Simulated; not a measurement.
**Single-point calculation, with input and output: RaF2 (part 2 of 3)**

Continued. System: RaF2 (slab, 9 atoms in the cell). Method: DFT PBE, scalar-relativistic, plane waves, PAW, no spin polarisation; cutoff 600 eV, 9×9×1 k-mesh, Gaussian smearing of 0.05 eV. It belongs to a series of runs on one base structure; here: k mesh: [9, 9, 1].

Geometry of the input (Å; fractional positions):
```
4.5557  0.0000  0.0000
-2.2778  3.9453  0.0000
0.0000  0.0000  25.2291
F  0.6667  0.3333  0.2973
F  0.0000  0.0000  0.3710
Ra 0.6667  0.3333  0.4079
F  0.3333  0.6667  0.4447
F  0.6667  0.3333  0.5184
Ra 0.3333  0.6667  0.5553
F  0.0000  0.0000  0.5921
F  0.3333  0.6667  0.6659
Ra 0.0000  0.0000  0.7027
```

### Log, continued
```
SCF iter   1: F=—  HF=-50946.815174 eV  |F-HF|=—  |Δ(HF+E_count)|=         —  Δρ=6.84e-2  dr2=4.75e1  ethr=3.10e-3  p=0.000 e·Å  D=3.28e-8 V/Å  ΔV_dip=-0.00 eV  dr2_dipole=2.34e1  V_vac-E_F(+/−)=8.62/8.62 eV  ⟨swp⟩=11.9  Hψ=4013  notcnv=0  defer=1
efield: sawtooth ramp at fractional position 0.9800 (placed from the atoms, in the widest stretch of the axis that holds none; the zero of the levels goes with the place), width 0.0400; the density the first Hamiltonian is built on has a dipole p = 0.000 e·Å; the dipole correction subtracts the counter field D = 3.28e-8 V/Å, which shifts the + side's vacuum level by -0.00 eV against the − side's; the planar-averaged density in the ramp window peaks in size at 2.0e-7 e/Å³
preconditioner: auto → Resta (q_TF=auto, 2.128 Å⁻¹)  ε∞=2.0  [insulator: Δε(μ)=6.275 eV  Ē_g=12.608 eV  σ=0.050 eV  W_gap=1.00  n_scr=82 (ndim 8)  ℏωp=12.8 eV  f_vac=0.496  D(μ)=0.00/eV (n_scr^D=0)  ε∞_Penn≈2.0  vacuum switching on, ρ_ref=1.2e-2 e/Å³]
SCF iter   2: F=—  HF=-51192.657079 eV  |F-HF|=—  |Δ(HF+E_count)|=    2.46e2  Δρ=3.69e-1  dr2=1.14e4  ethr=3.10e-3  p=3.151 e·Å  D=1.26e0 V/Å  ΔV_dip=-31.73 eV  dr2_dipole=1.08e4  V_vac-E_F(+/−)=-6.98/24.75 eV  ⟨swp⟩=25.4  Hψ=10985  notcnv=0  defer=88  recentre
preconditioner: auto → LDOS  [metal: Δε(μ)=0.026 eV  Ē_g=11.017 eV  σ=0.050 eV  W_gap=0.29  n_scr=82 (ndim 8)  ℏωp=14.0 eV  f_vac=0.518  D(μ)=11.20/eV (n_scr^D=82)  β→1.0]
SCF iter   3: F=—  HF=-50945.394233 eV  |F-HF|=—  |Δ(HF+E_count)|=    2.47e2  Δρ=6.03e-2  dr2=4.32e1  ethr=3.10e-3  p=0.025 e·Å  D=9.91e-3 V/Å  ΔV_dip=-0.25 eV  dr2_dipole=2.31e1  V_vac-E_F(+/−)=8.33/8.57 eV  ⟨swp⟩=13.9  Hψ=5958  notcnv=0  defer=62
SCF iter   4: F=—  HF=-50943.155242 eV  |F-HF|=—  |Δ(HF+E_count)|=    2.24e0  Δρ=5.62e-2  dr2=3.93e1  ethr=3.10e-3  p=0.155 e·Å  D=6.17e-2 V/Å  ΔV_dip=-1.56 eV  dr2_dipole=2.19e1  V_vac-E_F(+/−)=7.71/9.27 eV  ⟨swp⟩=8.0  Hψ=1397  notcnv=0  defer=62
SCF iter   5: F=—  HF=-50940.534323 eV  |F-HF|=—  |Δ(HF+E_count)|=    2.62e0  Δρ=4.04e-2  dr2=3.24e1  ethr=3.10e-3  p=0.280 e·Å  D=1.12e-1 V/Å  ΔV_dip=-2.82 eV  dr2_dipole=2.08e1  V_vac-E_F(+/−)=6.52/9.34 eV  ⟨swp⟩=5.9  Hψ=1252  notcnv=0  defer=58
SCF iter   6: F=—  HF=-50969.508117 eV  |F-HF|=—  |Δ(HF+E_count)|=    2.90e1  Δρ=1.93e-1  dr2=8.93e2  ethr=3.10e-3  p=1.005 e·Å  D=4.01e-1 V/Å  ΔV_dip=-10.11 eV  dr2_dipole=5.75e2  V_vac-E_F(+/−)=4.57/14.74 eV  ⟨swp⟩=9.2  Hψ=2339  notcnv=0  defer=93  recentre
SCF iter   7: F=—  HF=-50948.058960 eV  |F-HF|=—  |Δ(HF+E_count)|=    2.14e1  Δρ=1.93e-1  dr2=8.07e2  ethr=3.10e-3  p=0.610 e·Å  D=2.43e-1 V/Å  ΔV_dip=-6.14 eV  dr2_dipole=4.82e2  V_vac-E_F(+/−)=4.62/10.81 eV  ⟨swp⟩=9.9  Hψ=1814  notcnv=0  defer=46
SCF iter   8: F=—  HF=-50958.828587 eV  |F-HF|=—  |Δ(HF+E_count)|=    1.08e1  Δρ=1.91e-1  dr2=8.78e2  ethr=3.10e-3  p=1.129 e·Å  D=4.51e-1 V/Å  ΔV_dip=-11.37 eV  dr2_dipole=6.27e2  V_vac-E_F(+/−)=1.79/13.19 eV  ⟨swp⟩=8.5  Hψ=1556  notcnv=0  defer=68
SCF iter   9: F=—  HF=-50950.378032 eV  |F-HF|=—  |Δ(HF+E_count)|=    8.45e0  Δρ=1.87e-1  dr2=8.63e2  ethr=3.10e-3  p=1.166 e·Å  D=4.65e-1 V/Å  ΔV_dip=-11.74 eV  dr2_dipole=6.54e2  V_vac-E_F(+/−)=0.58/12.32 eV  ⟨swp⟩=6.6  Hψ=1485  notcnv=0  defer=32
SCF iter  10: F=—  HF=-50960.391155 eV  |F-HF|=—  |Δ(HF+E_count)|=    1.00e1  Δρ=2.02e-1  dr2=1.53e3  ethr=3.10e-3  p=1.076 e·Å  D=4.30e-1 V/Å  ΔV_dip=-10.84 eV  dr2_dipole=1.12e3  V_vac-E_F(+/−)=3.08/13.95 eV  ⟨swp⟩=7.9  Hψ=1586  notcnv=0  defer=58
SCF iter  11: F=—  HF=-50944.108238 eV  |F-HF|=—  |Δ(HF+E_count)|=    1.63e1  Δρ=1.86e-1  dr2=8.45e2  ethr=3.10e-3  p=0.897 e·Å  D=3.58e-1 V/Å  ΔV_dip=-9.03 eV  dr2_dipole=5.82e2  V_vac-E_F(+/−)=2.17/11.22 eV  ⟨swp⟩=6.2  Hψ=1467  notcnv=0  defer=36
SCF iter  12: F=—  HF=-50950.513057 eV  |F-HF|=—  |Δ(HF+E_count)|=    6.40e0  Δρ=1.86e-1  dr2=1.02e3  ethr=3.10e-3  p=0.877 e·Å  D=3.50e-1 V/Å  ΔV_dip=-8.83 eV  dr2_dipole=6.98e2  V_vac-E_F(+/−)=3.78/12.65 eV  ⟨swp⟩=6.5  Hψ=1345  notcnv=0  defer=28
SCF iter  13: F=—  HF=-50957.828151 eV  |F-HF|=—  |Δ(HF+E_count)|=    7.32e0  Δρ=1.90e-1  dr2=8.65e2  ethr=3.10e-3  p=0.883 e·Å  D=3.52e-1 V/Å  ΔV_dip=-8.88 eV  dr2_dipole=5.46e2  V_vac-E_F(+/−)=4.27/13.19 eV  ⟨swp⟩=9.5  Hψ=2006  notcnv=0  defer=49
SCF iter  14: F=—  HF=-50940.065940 eV  |F-HF|=—  |Δ(HF+E_count)|=    1.78e1  Δρ=2.37e-2  dr2=2.86e1  ethr=3.10e-3  p=0.336 e·Å  D=1.34e-1 V/Å  ΔV_dip=-3.39 eV  dr2_dipole=2.01e1  V_vac-E_F(+/−)=5.43/8.82 eV  ⟨swp⟩=9.4  Hψ=2447  notcnv=0  defer=73
SCF iter  15: F=—  HF=-50939.428836 eV  |F-HF|=—  |Δ(HF+E_count)|=   6.37e-1  Δρ=2.65e-2  dr2=2.82e1  ethr=3.10e-3  p=0.501 e·Å  D=2.00e-1 V/Å  ΔV_dip=-5.05 eV  dr2_dipole=1.89e1  V_vac-E_F(+/−)=4.63/9.68 eV  ⟨swp⟩=5.7  Hψ=1320  notcnv=0  defer=72
SCF iter  16: F=—  HF=-50938.329375 eV  |F-HF|=—  |Δ(HF+E_count)|=    1.10e0  Δρ=2.94e-2  dr2=2.66e1  ethr=3.10e-3  p=0.584 e·Å  D=2.33e-1 V/Å  ΔV_dip=-5.88 eV  dr2_dipole=1.84e1  V_vac-E_F(+/−)=4.43/10.31 eV  ⟨swp⟩=4.7  Hψ=1034  notcnv=0  defer=75
SCF iter  17: F=—  HF=-50936.655946 eV  |F-HF|=—  |Δ(HF+E_count)|=    1.67e0  Δρ=2.23e-2  dr2=1.90e1  ethr=3.10e-3  p=0.616 e·Å  D=2.46e-1 V/Å  ΔV_dip=-6.20 eV  dr2_dipole=1.43e1  V_vac-E_F(+/−)=4.32/10.53 eV  ⟨swp⟩=5.7  Hψ=1266  notcnv=0  defer=56
SCF iter  18: F=—  HF=-50935.708895 eV  |F-HF|=—  |Δ(HF+E_count)|=   9.47e-1  Δρ=1.84e-2  dr2=1.18e1  ethr=3.10e-3  p=0.674 e·Å  D=2.69e-1 V/Å  ΔV_dip=-6.78 eV  dr2_dipole=9.14e0  V_vac-E_F(+/−)=3.86/10.64 eV  ⟨swp⟩=4.9  Hψ=1120  notcnv=0  defer=67
SCF iter  19: F=—  HF=-50935.139187 eV  |F-HF|=—  |Δ(HF+E_count)|=   5.70e-1  Δρ=1.78e-2  dr2=5.29e0  ethr=3.10e-3  p=0.751 e·Å  D=3.00e-1 V/Å  ΔV_dip=-7.56 eV  dr2_dipole=3.59e0  V_vac-E_F(+/−)=3.24/10.81 eV  ⟨swp⟩=4.1  Hψ=1055  notcnv=0  defer=67
SCF iter  20: F=—  HF=-50936.849130 eV  |F-HF|=—  |Δ(HF+E_count)|=    1.71e0  Δρ=1.02e-1  dr2=2.55e2  ethr=3.10e-3  p=1.013 e·Å  D=4.04e-1 V/Å  ΔV_dip=-10.20 eV  dr2_dipole=2.15e2  V_vac-E_F(+/−)=0.64/10.84 eV  ⟨swp⟩=4.8  Hψ=1135  notcnv=0  defer=67  recentre
SCF iter  21: F=—  HF=-50935.078194 eV  |F-HF|=—  |Δ(HF+E_count)|=    1.77e0  Δρ=8.62e-3  dr2=2.86e0  ethr=3.10e-3  p=0.759 e·Å  D=3.03e-1 V/Å  ΔV_dip=-7.64 eV  dr2_dipole=2.21e0  V_vac-E_F(+/−)=3.12/10.77 eV  ⟨swp⟩=6.3  Hψ=1390  notcnv=0  defer=44
SCF iter  22: F=—  HF=-50935.122130 eV  |F-HF|=—  |Δ(HF+E_count)|=   4.39e-2  Δρ=2.10e-2  dr2=2.99e0  ethr=2.80e-3  p=0.802 e·Å  D=3.20e-1 V/Å  ΔV_dip=-8.07 eV  dr2_dipole=2.48e-2  V_vac-E_F(+/−)=2.61/10.68 eV  ⟨swp⟩=2.7  Hψ=923  notcnv=0  defer=48
SCF iter  23: F=—  HF=-50935.063800 eV  |F-HF|=—  |Δ(HF+E_count)|=   5.83e-2  Δρ=5.51e-3  dr2=3.13e-1  ethr=2.80e-3  p=0.762 e·Å  D=3.04e-1 V/Å  ΔV_dip=-7.67 eV  dr2_dipole=1.20e-1  V_vac-E_F(+/−)=3.08/10.75 eV  ⟨swp⟩=3.9  Hψ=944  notcnv=0  defer=49
SCF iter  24: F=—  HF=-50935.036164 eV  |F-HF|=—  |Δ(HF+E_count)|=   2.76e-2  Δρ=4.05e-3  dr2=2.30e-1  ethr=3.07e-4  p=0.780 e·Å  D=3.11e-1 V/Å  ΔV_dip=-7.86 eV  dr2_dipole=1.65e-1  V_vac-E_F(+/−)=2.90/10.76 eV  ⟨swp⟩=4.5  Hψ=1202  notcnv=0  defer=50
SCF iter  25: F=—  HF=-50935.071949 eV  |F-HF|=—  |Δ(HF+E_count)|=   3.58e-2  Δρ=7.89e-3  dr2=4.35e-1  ethr=2.26e-4  p=0.780 e·Å  D=3.11e-1 V/Å  ΔV_dip=-7.85 eV  dr2_dipole=3.30e-2  V_vac-E_F(+/−)=2.86/10.71 eV  ⟨swp⟩=5.4  Hψ=938  notcnv=0  defer=51
SCF iter  26: F=—  HF=-50935.047239 eV  |F-HF|=—  |Δ(HF+E_count)|=   2.47e-2  Δρ=4.86e-3  dr2=1.67e-1  ethr=2.26e-4  p=0.780 e·Å  D=3.11e-1 V/Å  ΔV_dip=-7.85 eV  dr2_dipole=6.26e-3  V_vac-E_F(+/−)=2.89/10.74 eV  ⟨swp⟩=2.3  Hψ=905  notcnv=0  defer=55
SCF iter  27: F=—  HF=-50935.035168 eV  |F-HF|=—  |Δ(HF+E_count)|=   1.21e-2  Δρ=2.95e-3  dr2=7.94e-2  ethr=1.64e-4  p=0.781 e·Å  D=3.12e-1 V/Å  ΔV_dip=-7.87 eV  dr2_dipole=3.56e-2  V_vac-E_F(+/−)=2.88/10.75 eV  ⟨swp⟩=3.5  Hψ=805  notcnv=0  defer=53
SCF iter  28: F=—  HF=-50935.035835 eV  |F-HF|=—  |Δ(HF+E_count)|=   6.67e-4  Δρ=3.10e-3  dr2=6.46e-2  ethr=7.78e-5  p=0.781 e·Å  D=3.12e-1 V/Å  ΔV_dip=-7.86 eV  dr2_dipole=1.01e-3  V_vac-E_F(+/−)=2.89/10.75 eV  ⟨swp⟩=1.8  Hψ=726  notcnv=0  defer=52
SCF iter  29: F=—  HF=-50935.033365 eV  |F-HF|=—  |Δ(HF+E_count)|=   2.47e-3  Δρ=3.16e-4  dr2=3.88e-3  ethr=6.34e-5  p=0.779 e·Å  D=3.11e-1 V/Å  ΔV_dip=-7.84 eV  dr2_dipole=3.05e-3  V_vac-E_F(+/−)=2.91/10.75 eV  ⟨swp⟩=1.3  Hψ=849  notcnv=0  defer=54
SCF iter  30: F=—  HF=-50935.033274 eV  |F-HF|=—  |Δ(HF+E_count)|=   9.13e-5  Δρ=5.19e-4  dr2=1.94e-3  ethr=3.81e-6  p=0.779 e·Å  D=3.11e-1 V/Å  ΔV_dip=-7.84 eV  dr2_dipole=4.17e-4  V_vac-E_F(+/−)=2.91/10.75 eV  ⟨swp⟩=1.6  Hψ=827  notcnv=0  defer=54
SCF iter  31: F=—  HF=-50935.033212 eV  |F-HF|=—  |Δ(HF+E_count)|=   6.20e-5  Δρ=1.54e-4  dr2=1.01e-4  ethr=1.90e-6  p=0.779 e·Å  D=3.11e-1 V/Å  ΔV_dip=-7.84 eV  dr2_dipole=3.60e-6  V_vac-E_F(+/−)=2.91/10.75 eV  ⟨swp⟩=1.3  Hψ=698  notcnv=0  defer=54
SCF iter  32: F=—  HF=-50935.033223 eV  |F-HF|=—  |Δ(HF+E_count)|=   1.07e-5  Δρ=1.84e-4  dr2=2.11e-4  ethr=9.87e-8  p=0.779 e·Å  D=3.11e-1 V/Å  ΔV_dip=-7.84 eV  dr2_dipole=4.86e-8  V_vac-E_F(+/−)=2.91/10.75 eV  ⟨swp⟩=1.9  Hψ=850  notcnv=0  defer=54
SCF iter  33: F=—  HF=-50935.033211 eV  |F-HF|=—  |Δ(HF+E_count)|=   1.22e-5  Δρ=2.26e-5  dr2=2.18e-6  ethr=9.87e-8  p=0.779 e·Å  D=3.11e-1 V/Å  ΔV_dip=-7.84 eV  dr2_dipole=1.58e-7  V_vac-E_F(+/−)=2.91/10.75 eV  ⟨swp⟩=1.2  Hψ=693  notcnv=0  defer=54
SCF iter  34: F=—  HF=-50935.033563 eV  |F-HF|=—  |Δ(HF+E_count)|=   3.52e-4  Δρ=2.70e-5  dr2=7.38e-6  ethr=2.14e-9  p=0.779 e·Å  D=3.11e-1 V/Å  ΔV_dip=-7.85 eV  dr2_dipole=1.58e-6  V_vac-E_F(+/−)=2.91/10.75 eV  ⟨swp⟩=2.1  Hψ=1016  notcnv=0  defer=54
SCF iter  35: F=-50935.033562 eV  HF=-50935.033562 eV  |F-HF|=2.26e-9  |Δ(HF+E_count)|=   2.98e-7  Δρ=2.34e-6  dr2=2.08e-8  ethr=9.80e-11  p=0.779 e·Å  D=3.11e-1 V/Å  ΔV_dip=-7.85 eV  dr2_dipole=1.96e-9  V_vac-E_F(+/−)=2.91/10.75 eV  ⟨swp⟩=24.2  Hψ=5516  notcnv=0
WARN: efield: at this solve's end the planar-averaged density reaches 2.09e-5 e/Å³ inside the ramp window [0.9404, 0.0596] (bound 1e-5 e/Å³); the window's nearer edge stands 6.00 Å from this solve's nearest atom along the axis. Its work functions, free energy, forces, stress, dipole, levels and responses can be off, and this figure does not tell by how much. A short vacuum, a low `basis.ecutwfc` or `basis.ecutrho_ratio` and negative occupations (`scf.occupations.method`) can put density there. See the manual's quickstart, § The vacuum guard
SCF 1 converged in 35 iterations: F = -50935.033562 eV  dr2 = 2.08e-8
  greatest PAW one-centre occupation: 0.994 electrons in one spin orbital (limit 2), on the Ra atom at site 5 (counted from 0), in its partial waves of l = 2
```

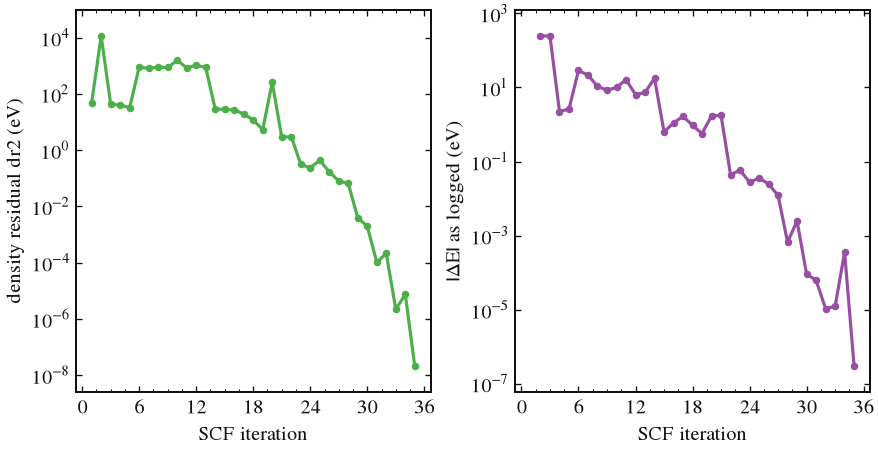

Fig. 1: Convergence of the self-consistent field: density residual dr2 and size of the energy change against the SCF iteration. The residual falls unevenly and jumps up by a factor of two or more 5 times on the way down.

```
SCF converged after 35 iterations
Free energy (F): -50935.033562 eV
Harris-Foulkes:  -50935.033562 eV  (|F-HF|=2.26e-9)
Internal energy: -50934.995245 eV  (E = F + TS)
E sigma→0 (E₀):  -50935.014404 eV
Entropy (-TS):   -0.038317 eV (-4.257 meV/atom)
Fermi energy:    -0.690734 eV
Dipole field:    D = 0.310953 V/Å  (p = 0.779239 e·Å, saw-weighted, corrected)
Work function:   Φ+ = 2.9075 eV   Φ− = 10.7528 eV
Levels:          The Fermi level and band energies are counted from a zero that moves with the ramp; work functions are not
Vacuum region:   at the solve's end the planar-averaged density reaches 2.09e-5 e/Å³ inside the ramp window [0.9404, 0.0596] (bound 1e-5 e/Å³)
--- Per-component energies (eV) ---
  E_band       = -2651.961858
  E_kinetic    = 2208.140040
  E_local      = -80384.233190  (includes V_loc(G=0)·N_el)
  E_nonlocal   = 1897.181560
  E_hartree    = 38251.877611
  E_xc         = -2274.579315
  E_vxc        = -1198.285142  (∫ρ·V_xc dr)
  E_paw        = -35485.484655  (= ΣΔE_a)
  E_vpaw       = -1658.809192  (= ΣTr[D̂ρ^β])
  E_aug_tail   = 0.001141  (compensation charges beyond the density's cutoff)
  E_efield     = 0.121153  (sawtooth field / dipole correction)
  E_vefield    = -19.709879  (∫n·V_field dr)
  E_ewald      = 24851.980409
  E_smearing   = -0.038317  (= −TS)
  E_closure    = 0.000000  (closes the sum)
  Σ components = -50935.033562   (vs F -50935.033562, Δ=0.00e0)
```

The PBE single point behind this (9 atoms in its input) took 1.7 min (wall time) on 2 threads of Arm Neoverse V2, with a peak memory of 1.7 GiB. Command: `dft run input.yaml --threads 2 --pin off --max-ram 5632MiB --backend cpu --events-out ev --progress --plain --runs-dir out`. The host was shared, so the time is rough. The program was a development build.
